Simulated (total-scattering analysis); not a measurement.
# Amorphous C: structure factor

The sample is amorphous C at 300 K, 600 atoms in a periodic box. The method: classical molecular dynamics, AIREBO (Stuart, Tutein and Harrison, J. Chem. Phys. 112, 6472 (2000)). The density is 1.83 g/cm³, the mean pressure −13.2 GPa at fixed volume. All curves are averages over 3.1 ps. How it was made: 600 atoms placed at random at 1.83 g/cm³, melted at 6000 K for 4 ps, cooled at 400 K/ps. So fast a quench leaves no time for crystals.

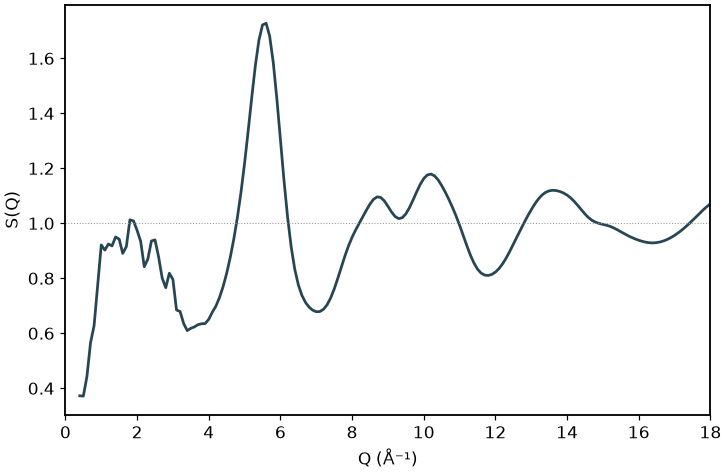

S(Q) has its highest peak at Q = 5.56 Å⁻¹, where it reaches about 1.7. With a single element every pair has the same weight, so X-rays and neutrons give the same S(Q). The nearest neighbours lie 1.45 Å apart. A smaller peak comes before it, at 1.8 Å⁻¹. Further peaks follow at 10.2 and 13.6 Å⁻¹, lower and lower as S(Q) settles to 1.

Values given without a source come from calculations.

Cost of the run (LAMMPS, dynamics of 67590 steps in all, C, 600 atoms): 15 min of wall time on 1 thread of Arm Neoverse V1, shared host.
